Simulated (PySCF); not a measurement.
# CdO (triplet): what the fields show

```xyz
2

Cd    0.0000    0.0000   -0.2587
O     0.0000    0.0000    1.8423
```

Core potentials replace the inner electrons of Cd.

These are results of PBE0/cc-pVDZ(-PP), non-relativistic Hamiltonian with scalar-relativistic core potentials where named, at a bond length of 2.101 Å (PySCF), not measurements.

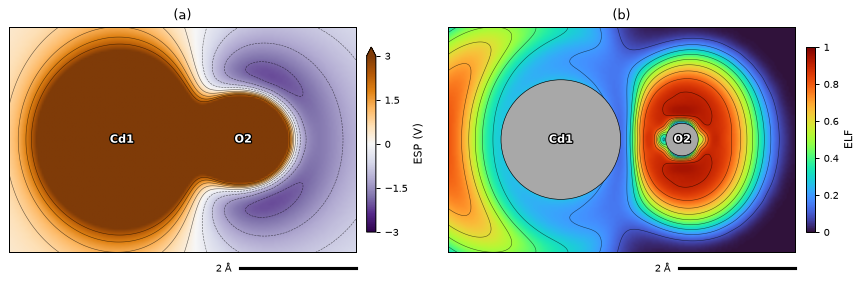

Figure 1. (a) electrostatic potential; (b) ELF on a plane that holds the molecular axis. Grey discs cover the atomic cores in the ELF map.

What does the map show?

The section cuts through Cd and O sites. Cd–O (2.10 Å): the ELF peaks at about 0.85 in the valence shell of O, 0.6 Å from its nucleus, and drops to about 0.15 between the two atoms. The ELF also peaks beside O2, away from the bonds: non-bonding electrons, paired or unpaired. In this plane, outside the dense part of the molecule, the potential is most negative (−2.1 V) near O2.

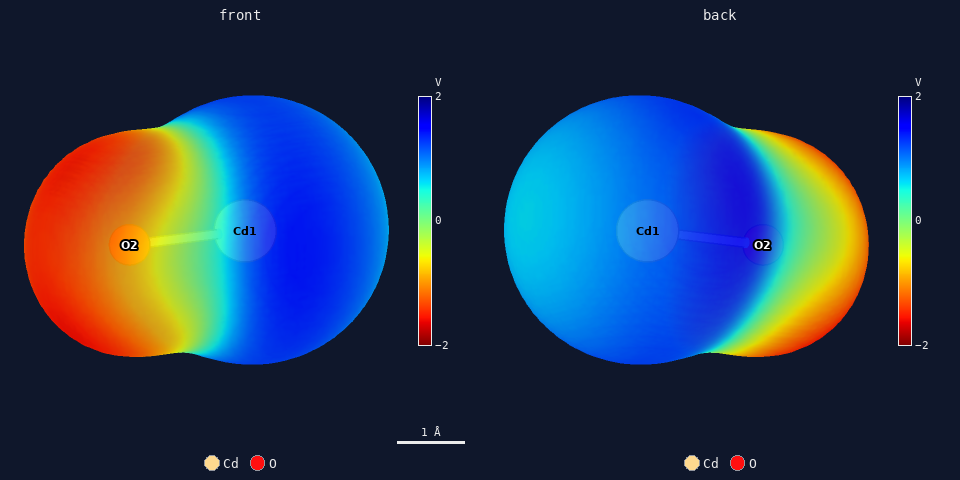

Figure 2. The electrostatic potential painted on the density surface at 0.002 e/bohr³, seen from the front and from behind; red is negative and blue positive.

Describe the electrostatic potential map.

The most negative region (about −1.6 V) lies over O2, the most positive (about +1.5 V) over Cd1. O2 is a likely acceptor of a hydrogen bond.
